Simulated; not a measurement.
# λ, α²F and ρ(T) of NbCr2 in the C11b ordering, part 4 of 5

How good a conductor is NbCr2 in the C11b ordering when only phonons scatter, and how much computing does the answer need?

DFT PBEsol, scalar-relativistic, plane waves, PAW.

So far, coupling constant λ: step 6 (electron–phonon run: q 2×2×2, k 6×6×6, scattering 8×8×8) 0.295; step 7 (k-mesh 8×8×8, scattering mesh 12×12×12) 0.262. Also log mean phonon energy ħω_log (meV): step 6 20.6; step 7 23.9. The relaxed cell has a = 2.972, c = 9.056 Å (conventional setting).

The structure was built from a prototype and need not be the compound's stable phase.

## Step 9: Electron–phonon run: mass of Nb set to 102.197 u

In the harmonic theory a mass change moves the frequencies and leaves λ of an element unchanged.

File input.yaml:

```yaml
crystal:
  lattice:
    - [2.9715233265, 0.0, 0.0]
    - [0.0, 2.9715233265, 0.0]
    - [1.4857616632, 1.4857616632, 4.5279450903]
  atoms:
    - { symbol: Nb, position: [0.0, 0.0, 0.0] }
    - { symbol: Cr, position: [0.6761239291, 0.6761239291, 0.6477521418] }
    - { symbol: Cr, position: [0.3238760709, 0.3238760709, 0.3522478582] }
kpoints:
  mp_grid: { grid: [6, 6, 6] }
hamiltonian:
  xc: pbesol
scf:
  occupations: { method: methfessel_paxton, width: 0.2 }
output:
  eigenvalues: true
phonons:
  method: dfpt
  qmesh: [2, 2, 2]
  temperatures: { t_max: 1000, t_step: 50 }
  qpath:
    path:
      - [[0.0, 0.0, 0.0], [0.5, 0.5, 0.5], [0.5, 0.5, 0.75], [0.5, 0.0, 0.5], [0.0, 0.0, 0.0], [0.0, 0.0, 0.5], [0.44616484, 0.0, 0.72308242]]
      - [[0.55383516, 0.0, 0.27691758], [0.0, 0.0, 0.0]]
      - [[0.5, 0.5, 0.5], [0.55383516, 0.44616484, 0.5]]
      - [[0.44616484, 0.44616484, 0.94616484], [0.0, 0.0, 0.5]]
    npoints: 10
  electrical_resistivity:
    mesh: [8, 8, 8]
    temperatures: [20.0, 50.0, 77.0, 100.0, 150.0, 200.0, 300.0, 400.0, 600.0, 800.0]
  electron_occupations: "off"
  masses: [{ species: Nb, mass: 102.197 }]
```

Command:

```
dft run input.yaml --threads 4 --pin off --max-ram 8192MiB --backend cpu --events-out ev --progress --plain --runs-dir out
```

Numbers of over 12 decimals in the logs are rounded to 6 here.

Output:

```text
[...]
Crystal: 3 atoms, lattice volume = 39.982 Å³
Basis set: ecut = 420 eV, 747 PW (Γ), exchange–correlation on 72×72×72 points (8 copies of the dense FFT grid, shifted against one another)
Bands: 25, of which v1, the nominal top of the filled ones, is band 21 counted from 1 (20 counted from 0)
Symmetry: 16 space group operations
k-points: 30 of 216
[...]
SCF iter   1: F=—  HF=-11193.563571 eV  |F-HF|=—  |Δ(HF+E_count)|=         —  Δρ=9.28e-3  dr2=1.88e-2  ethr=1.77e-3  ⟨swp⟩=4.6  Hψ=5293  notcnv=0
[...]
SCF iter   9: F=-11193.558887 eV  HF=-11193.558887 eV  |F-HF|=3.64e-12  |Δ(HF+E_count)|=  2.55e-11  S|Δr|=    0.00e0  Δρ=1.41e-7  dr2=7.30e-12  ethr=1.00e-12  ⟨swp⟩=6.9  Hψ=3730  notcnv=0
SCF 1 converged in 9 iterations: F = -11193.558887 eV  dr2 = 7.30e-12
[...]
Bands: 29, of which v1, the nominal top of the filled ones, is band 21 counted from 1 (20 counted from 0)
SCF iter   1: F=—  HF=-11193.563571 eV  |F-HF|=—  |Δ(HF+E_count)|=         —  Δρ=9.28e-3  dr2=1.88e-2  ethr=1.77e-3  ⟨swp⟩=4.6  Hψ=2870  notcnv=0
[...]
SCF iter   9: F=-11193.558887 eV  HF=-11193.558887 eV  |F-HF|=7.28e-12  |Δ(HF+E_count)|=  2.55e-11  S|Δr|=    0.00e0  Δρ=1.41e-7  dr2=7.29e-12  ethr=1.00e-12  ⟨swp⟩=1.5  Hψ=1860  notcnv=0
SCF 2 converged in 9 iterations: F = -11193.558887 eV  dr2 = 7.29e-12
[...]
SCF converged after 9 iterations
[...]
Free energy (F): -11193.558887 eV
[...]
Internal energy: -11193.554958 eV  (E = F + TS)
E sigma→0 (E₀):  -11193.557905 eV
Entropy (-TS):   -0.003929 eV (-1.310 meV/atom)
Fermi energy:    19.152456 eV
[...]
--- Band table (eV; the first three rows and the last of 30) ---
  k-point 0: bands = [... 17 lower, 18.6407, 18.6726, 18.6726, 19.9060, 19.9060, 20.8397, 20.9173, 20.9303, ... 4 higher]
  k-point 1: bands = [... 17 lower, 18.6659, 18.6659, 18.7029, 19.5252, 19.5252, 20.6166, 20.7644, 20.9002, ... 4 higher]
  k-point 2: bands = [... 17 lower, 18.6742, 18.6742, 18.8512, 19.0522, 19.0522, 19.9944, 20.4578, 20.7952, ... 4 higher]
  k-point 29: bands = [... 17 lower, 17.4486, 17.6051, 19.2041, 20.2795, 20.4293, 20.6585, 20.6751, 20.7501, ... 4 higher]
[...]
ASR residual: 1.458e-5 → 0.000e0 eV/Å²; symmetrization residual: 6.352e-8 eV/Å²
  ASR residual per site (eV/Å²): 3.17e-6 1.46e-5 1.46e-5
  Γ frequencies (cm⁻¹): 0.00 0.00 0.00 212.09 212.09 229.01 229.01 284.19 315.95
--- Phonons (arbitrary-q DFPT): 4 irreducible q on the 2×2×2 mesh ---
[...]
interpolated dispersion: 94 rows × 9 modes
[...]
--- Electrical resistivity: potentials and phonons of a 2×2×2 supercell ---
[...]
at the Fermi level of each mesh (of a tensor a third of its trace):
[...]
8×8×8                     0.8425              6.1198    0.2955    0.2866          20.241
          4×4×4                     0.8756              4.5219    0.2933    0.2869          22.998
  resistivity on the deck's mesh, µΩ·cm:
[...]
20.00     9.8542e-3              no     8.9414e-3     8.9414e-3     1.1680e-2       3.8915e-2         1.4794e-2
     50.00     2.0273e-1              no     1.9629e-1     1.9629e-1     2.1560e-1       3.3028e-1         2.2977e-1
     77.00     7.3542e-1              no     7.2118e-1     7.2119e-1     7.6390e-1       9.5750e-1         7.9974e-1
    100.00      1.4125e0              no      1.3886e0      1.3886e0      1.4603e0        1.6772e0          1.5194e0
    150.00      3.1536e0              no      3.0991e0      3.0991e0      3.2627e0        3.4261e0          3.3652e0
    200.00      4.9247e0              no      4.8336e0      4.8336e0      5.1071e0        5.1933e0          5.2402e0
    300.00      8.3218e0              no      8.1561e0      8.1561e0      8.6532e0        8.6368e0          8.8348e0
    400.00      1.1623e1              no      1.1383e1      1.1383e1      1.2102e1        1.2026e1          1.2327e1
    600.00      1.8256e1              no      1.7857e1      1.7857e1      1.9053e1        1.8896e1          1.9346e1
    800.00      2.5146e1              no      2.4558e1      2.4558e1      2.6321e1        2.6115e1          2.6630e1
[...]
vibrations of 8 cells: unjudged by the run; compare a larger repeat
[...]
```

Wall time 66 s (4 threads of Intel Xeon Platinum 8375C at 2.90GHz (Ice Lake), shared host); peak memory 0.81 GiB.

This step gave:

- zero point energy: 0.1228 eV/cell
- highest frequency, solved or plainly interpolated: 331.5 cm⁻¹
- Debye temperature (second moment): 423 K
- resistivity at 300 K: 8.322 μΩ cm, mean of the axes
- coupling constant λ: 0.2955
- density of states at the Fermi level: 0.8425 states/eV a spin and cell
- log mean phonon energy ħω_log: 20.24 meV
- transport coupling constant λ_tr: 0.2938, 0.2938, 0.2722 (xx, yy, zz)
- Drude plasma energy: 6.244, 6.244, 5.863 eV (xx, yy, zz)
- resistivity times mean free path: 7.818, 7.818, 8.466 × 10⁻¹⁶ Ω m² (xx, yy, zz)
- second-moment phonon energy ħω₂: 25.92 meV, from the broadened α²F curve

Resistivity, by row:

```
T (K)  ρ_xx (μΩ cm)      ρ_yy     ρ_zz  ρ by Ziman's lowest order, mean  ρ by relaxation times, mean  within 2 % of the coarser mesh
   20      0.008941  0.008941  0.01168                          0.03891                      0.01479                              no
   50        0.1963    0.1963   0.2156                           0.3303                       0.2298                              no
   77        0.7212    0.7212   0.7639                           0.9575                       0.7997                              no
  100         1.389     1.389     1.46                            1.677                        1.519                              no
  150         3.099     3.099    3.263                            3.426                        3.365                              no
  200         4.834     4.834    5.107                            5.193                         5.24                              no
  300         8.156     8.156    8.653                            8.637                        8.835                              no
  400         11.38     11.38     12.1                            12.03                        12.33                              no
  600         17.86     17.86    19.05                             18.9                        19.35                              no
  800         24.56     24.56    26.32                            26.11                        26.63                              no
```

By its own test the run is not converged in the mesh. λ = 0.295 and 8.32 μΩ cm at 300 K, against 0.295 and 8.30 in the run with q 2×2×2, k 6×6×6, scattering 8×8×8 (+0.0 % and +0.2 %).

## Step 10: Resistivity: 0.3 holes added a cell on a uniform background

Added charge moves the Fermi level through the bands.

input.yaml, as its differences from that of step 9:

```diff
@@ -9,2 +9,3 @@
     - { symbol: Cr, position: [0.3238760709, 0.3238760709, 0.3522478582] }
+total_charge: 0.3
 kpoints:
@@ -32,2 +33 @@
   electron_occupations: "off"
-  masses: [{ species: Nb, mass: 102.197 }]
```

Output:

```text
[...]
Crystal: 3 atoms, lattice volume = 39.982 Å³
Basis set: ecut = 420 eV, 747 PW (Γ), exchange–correlation on 72×72×72 points (8 copies of the dense FFT grid, shifted against one another)
Bands: 25, of which v1, the nominal top of the filled ones, is band 20 counted from 1 (19 counted from 0)
Symmetry: 16 space group operations
k-points: 30 of 216
[...]
SCF iter   1: F=—  HF=-11199.540036 eV  |F-HF|=—  |Δ(HF+E_count)|=         —  Δρ=6.90e-2  dr2=2.74e0  ethr=1.77e-3  ⟨swp⟩=4.7  Hψ=5257  notcnv=0
[...]
SCF iter  10: F=-11199.287032 eV  HF=-11199.287032 eV  |F-HF|=0.00e0  |Δ(HF+E_count)|=  3.64e-11  S|Δr|=    0.00e0  Δρ=1.06e-7  dr2=2.07e-12  ethr=1.00e-12  ⟨swp⟩=8.9  Hψ=3571  notcnv=0
SCF 1 converged in 10 iterations: F = -11199.287032 eV  dr2 = 2.07e-12
[...]
Bands: 29, of which v1, the nominal top of the filled ones, is band 20 counted from 1 (19 counted from 0)
SCF iter   1: F=—  HF=-11199.540036 eV  |F-HF|=—  |Δ(HF+E_count)|=         —  Δρ=6.90e-2  dr2=2.74e0  ethr=1.77e-3  ⟨swp⟩=4.7  Hψ=2868  notcnv=0
[...]
SCF iter  10: F=-11199.287032 eV  HF=-11199.287032 eV  |F-HF|=3.64e-12  |Δ(HF+E_count)|=  2.91e-11  S|Δr|=    0.00e0  Δρ=1.06e-7  dr2=2.06e-12  ethr=1.00e-12  ⟨swp⟩=2.9  Hψ=1721  notcnv=0
SCF 2 converged in 10 iterations: F = -11199.287032 eV  dr2 = 2.06e-12
[...]
SCF converged after 10 iterations
[...]
Free energy (F): -11199.287032 eV
[...]
Internal energy: -11199.287772 eV  (E = F + TS)
E sigma→0 (E₀):  -11199.287217 eV
Entropy (-TS):   0.000740 eV (0.247 meV/atom)
Fermi energy:    19.032646 eV
[...]
--- Band table (eV; the first three rows and the last of 30) ---
  k-point 0: bands = [... 16 lower, 16.6176, 18.6234, 18.6565, 18.6565, 19.8823, 19.8823, 20.8120, 20.8791, ... 5 higher]
  k-point 1: bands = [... 16 lower, 17.0896, 18.6506, 18.6506, 18.6851, 19.5109, 19.5109, 20.5922, 20.7288, ... 5 higher]
  k-point 2: bands = [... 16 lower, 18.0752, 18.6605, 18.6605, 18.8320, 19.0429, 19.0429, 19.9782, 20.4268, ... 5 higher]
  k-point 29: bands = [... 16 lower, 17.3042, 17.4598, 17.6259, 19.2251, 20.3193, 20.3992, 20.6226, 20.6390, ... 5 higher]
[...]
ASR residual: 4.539e-5 → 0.000e0 eV/Å²; symmetrization residual: 9.279e-8 eV/Å²
  ASR residual per site (eV/Å²): 4.54e-5 3.77e-5 3.77e-5
  Γ frequencies (cm⁻¹): 0.00 0.00 0.00 214.07 214.07 233.25 233.25 288.41 312.34
--- Phonons (arbitrary-q DFPT): 4 irreducible q on the 2×2×2 mesh ---
[...]
interpolated dispersion: 94 rows × 9 modes
[...]
--- Electrical resistivity: potentials and phonons of a 2×2×2 supercell ---
[...]
at the Fermi level of each mesh (of a tensor a third of its trace):
[...]
8×8×8                     0.8796              6.0525    0.2977    0.2893          19.975
          4×4×4                     0.9501              4.6429    0.3064    0.3059          22.955
  resistivity on the deck's mesh, µΩ·cm:
[...]
20.00     9.5584e-3              no     8.4242e-3     8.4242e-3     1.1827e-2       3.7115e-2         1.4378e-2
     50.00     2.0286e-1              no     1.9109e-1     1.9109e-1     2.2640e-1       3.3339e-1         2.3563e-1
     77.00     7.5860e-1              no     7.2995e-1     7.2995e-1     8.1590e-1       9.9056e-1         8.3745e-1
    100.00      1.4711e0              no      1.4227e0      1.4227e0      1.5679e0        1.7504e0          1.6003e0
    150.00      3.2952e0              no      3.1922e0      3.1922e0      3.5012e0        3.5985e0          3.5433e0
    200.00      5.1368e0              no      4.9745e0      4.9745e0      5.4613e0        5.4601e0          5.5009e0
    300.00      8.6549e0              no      8.3763e0      8.3763e0      9.2121e0        9.0683e0          9.2383e0
    400.00      1.2051e1              no      1.1658e1      1.1658e1      1.2836e1        1.2597e1          1.2845e1
    600.00      1.8788e1              no      1.8161e1      1.8161e1      2.0042e1        1.9676e1          1.9994e1
    800.00      2.5661e1              no      2.4784e1      2.4784e1      2.7414e1        2.7004e1          2.7277e1
[...]
vibrations of 8 cells: unjudged by the run; compare a larger repeat
[...]
```

The job ended after 64 s (4 threads; peak memory 0.8 GiB).

Numbers from this step:

| Property | Result |
| --- | --- |
| zero point energy | 0.1242 eV/cell |
| highest frequency, solved or plainly interpolated | 328.8 cm⁻¹ |
| Debye temperature (second moment) | 427 K |
| resistivity at 300 K | 8.655 μΩ cm, mean of the axes |
| coupling constant λ | 0.2977 |
| density of states at the Fermi level | 0.8796 states/eV a spin and cell |
| log mean phonon energy ħω_log | 19.98 meV |
| transport coupling constant λ_tr | 0.295, 0.295, 0.2778 (xx, yy, zz) |
| Drude plasma energy | 6.189, 6.189, 5.77 eV (xx, yy, zz) |
| resistivity times mean free path | 7.802, 7.802, 8.448 × 10⁻¹⁶ Ω m² (xx, yy, zz) |
| second-moment phonon energy ħω₂ | 25.83 meV, from the broadened α²F curve |

The Eliashberg function α²F has structure finer than the step of the table below, so its rows give means over 2.5 meV, whole bins alone (the curve runs from 0.159 to 40.6 meV). Peaks (meV: height): α²F 30.73: 0.307, 32.33: 0.305, 34.87: 0.330; α²F tr 30.73: 0.31, 32.33: 0.329, 34.87: 0.341.

Eliashberg function α²F against phonon energy; means over each step:

| phonon energy (meV) | α²F | α²F tr |
| --- | --- | --- |
| 2.5 | 0.00423 | 0.00260 |
| 5.0 | 0.0102 | 0.00736 |
| 7.5 | 0.0135 | 0.0122 |
| 10.0 | 0.0189 | 0.0191 |
| 12.5 | 0.0324 | 0.0336 |
| 15.0 | 0.0455 | 0.0472 |
| 17.5 | 0.0672 | 0.0664 |
| 20.0 | 0.0708 | 0.0699 |
| 22.5 | 0.0959 | 0.0910 |
| 25.0 | 0.135 | 0.131 |
| 27.5 | 0.175 | 0.163 |
| 30.0 | 0.231 | 0.238 |
| 32.5 | 0.193 | 0.200 |
| 35.0 | 0.225 | 0.230 |
| 37.5 | 0.101 | 0.0963 |

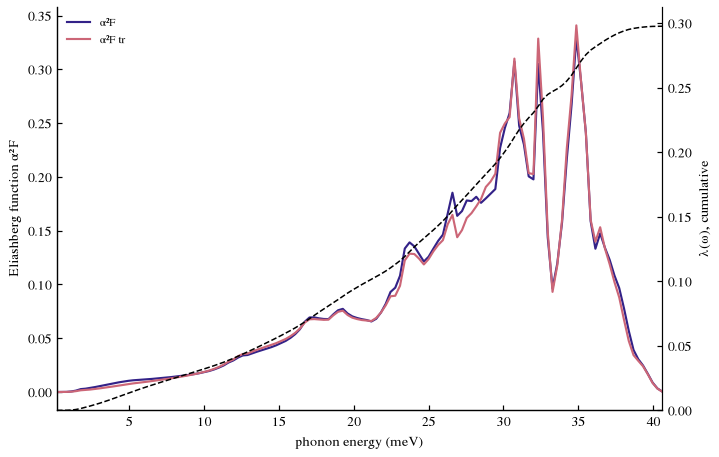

Eliashberg function α²F, plotted against phonon energy. The dashed line is the running λ.

By its own test the run is not converged in the mesh. λ = 0.298 and 8.65 μΩ cm at 300 K, against 0.295 and 8.30 in the run with q 2×2×2, k 6×6×6, scattering 8×8×8 (+0.7 % and +4.2 %). The run's own test puts 104 % between its two finest meshes on the component of the resistivity at 300 K that moves most, more than that change; on the next coarser mesh the mean ρ changes by +0.5 % between the two runs, against +4.2 % on the finest.

## Step 11: Coupling and resistivity: q 3×3×3, k 9×9×9, scattering 16×16×16

The next rung changes the q mesh, which sets the reach of the force constants and couplings; the k mesh of the density and its response; the scattering mesh, which samples the Fermi surface; the phonon self-energy between the q points, now taken in.

input.yaml, as its differences from that of step 10:

```diff
@@ -9,5 +9,4 @@
     - { symbol: Cr, position: [0.3238760709, 0.3238760709, 0.3522478582] }
-total_charge: 0.3
 kpoints:
-  mp_grid: { grid: [6, 6, 6] }
+  mp_grid: { grid: [9, 9, 9] }
 hamiltonian:
@@ -20,3 +19,3 @@
   method: dfpt
-  qmesh: [2, 2, 2]
+  qmesh: [3, 3, 3]
   temperatures: { t_max: 1000, t_step: 50 }
@@ -30,4 +29,3 @@
   electrical_resistivity:
-    mesh: [8, 8, 8]
+    mesh: [16, 16, 16]
     temperatures: [20.0, 50.0, 77.0, 100.0, 150.0, 200.0, 300.0, 400.0, 600.0, 800.0]
-  electron_occupations: "off"
```

Output:

```text
[...]
Crystal: 3 atoms, lattice volume = 39.982 Å³
Basis set: ecut = 420 eV, 747 PW (Γ), exchange–correlation on 72×72×72 points (8 copies of the dense FFT grid, shifted against one another)
Bands: 25, of which v1, the nominal top of the filled ones, is band 21 counted from 1 (20 counted from 0)
Symmetry: 16 space group operations
k-points: 75 of 729
[...]
600.00      1.6509e1              no      1.5080e1      1.5080e1      1.9367e1        1.7177e1          1.7197e1
    800.00      2.2733e1              no      2.0762e1      2.0762e1      2.6674e1        2.3761e1          2.3666e1
[...]
vibrations of 27 cells: unjudged by the run; compare a larger repeat
[...]
at the force constants' own smearing the fine mesh and the k-points of their solves give squared frequencies that differ by 5.5 % of the larger at the most, at (0, 0.3333, 0)
[key lines of the parts left out:]
SCF converged after 9 iterations
Free energy (F): -11193.576145 eV
Fermi energy:    19.175820 eV
```

Run time: 12 min. Hardware: 4 threads; peak memory 5.7 GiB; 47 min of CPU time.

Numbers from this step:

```yaml
zero_point_energy: 0.1256 eV/cell
highest_frequency_solved_or_plainly_interpolated: 334.7 cm⁻¹
debye_temperature_second_moment: 432 K
resistivity_at_300_k: 7.469 μΩ cm, mean of the axes
coupling_constant_lambda: 0.2648
density_of_states_at_the_fermi_level: 0.8072 states/eV a spin and cell
log_mean_phonon_energy_omega_log: 24.38 meV
transport_coupling_constant_lambda_tr: 0.2603, 0.2603, 0.2517 (xx, yy, zz)
drude_plasma_energy: 6.407, 6.407, 5.559 eV (xx, yy, zz)
resistivity_times_mean_free_path: 7.374, 7.374, 10.02 × 10⁻¹⁶ Ω m² (xx, yy, zz)
second_moment_phonon_energy_omega: 27.33 meV, from the broadened α²F curve
```

By its own test the run is not converged in the mesh. λ = 0.265 and 7.47 μΩ cm at 300 K, against 0.262 and 7.67 in the run with q 2×2×2, k 8×8×8, scattering 12×12×12 (+0.9 % and -2.6 %). The run's own test puts 8 % between its two finest meshes on the component of the resistivity at 300 K that moves most, more than that change.

## Step 12: The ladder

Times are for 4 threads of Intel Xeon Platinum 8375C at 2.90GHz (Ice Lake), shared host. The series side by side:

| no. | run | resistivity at 300 K (μΩ cm, mean of the axes) | coupling constant λ | log mean phonon energy ħω_log (meV) | time | memory (GiB) |
| --- | --- | --- | --- | --- | --- | --- |
| 1 | q 2×2×2, k 6×6×6, scattering 8×8×8 | 8.304 | 0.2955 | 20.56 | 64 s | 0.81 |
| 2 | q 2×2×2, k 8×8×8, scattering 12×12×12 | 7.669 | 0.2624 | 23.89 | 2.1 min | 1.5 |
| 3 | q 3×3×3, k 9×9×9, scattering 16×16×16 | 7.469 | 0.2648 | 24.38 | 12 min | 5.7 |

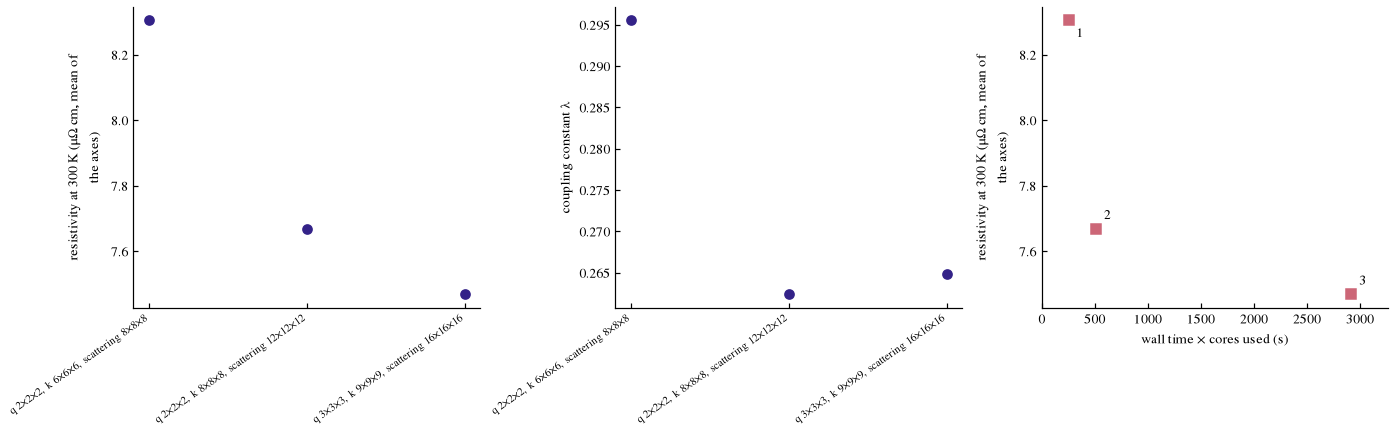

The series as plots; the last panel sets the first result against cost, with the runs numbered as in the table.

(Continued in part 5 of 5.)

[Logs are printed without paths, hosts, clocks, repeated set-up lines and the standing remarks that a program may print on its own settings, such as how far it seeks lower states.]

[Hosts, paths, dates, database ids (printed as entryN), source tags and the programs' standing remarks are cut or masked in the printed files.]
